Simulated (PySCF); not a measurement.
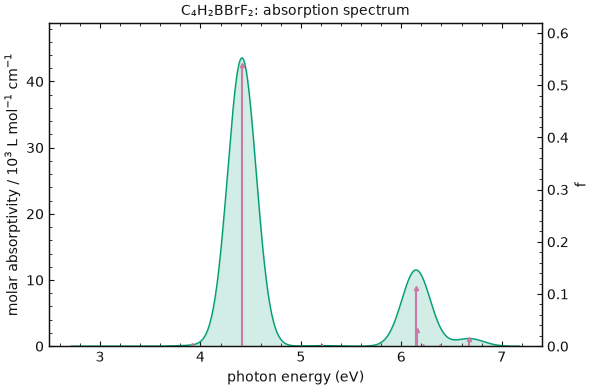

Computed absorption of C₄H₂BBrF₂, SMILES BC#C/C(F)=C(\F)Br. Vertical TDDFT excitations, CAM-B3LYP/def2-SVPD, PySCF 2.14.0, at a GFN2-xTB geometry (no frequency check), gas phase. The lowest 8 singlet states are shown; each is broadened by a Gaussian of 1/e half-width 0.20 eV. Sticks give oscillator strengths (right axis).

**Which of the computed transitions is the brightest, and what character does the calculation give it?**

S2 at 4.41 eV (281 nm), f = 0.538, mainly HOMO → LUMO (90 %).

**Where is the maximum of the broadened curve, and how high is it?**

At about 4.4 eV (281 nm), with ε near 44000 L mol⁻¹ cm⁻¹.

**Where is the lowest singlet, and is it bright?**

S1 lies at 3.92 eV (317 nm) with f = 0.001, mainly HOMO−1 → LUMO (96 %); it is dark or nearly so.

Known limits of this run: the tight-binding geometry is rougher than a DFT one and adds to the error; spin-orbit coupling is left out, and with Br it can shift these levels and split any degenerate set; core orbitals are frozen in the response.

Run time: the TDDFT CAM-B3LYP/def2-SVPD run behind this (10 atoms in its input) took 92 s (wall time) on one thread of Arm Neoverse N1, with a peak memory of 0.93 GiB. The host was shared, so the time is rough.
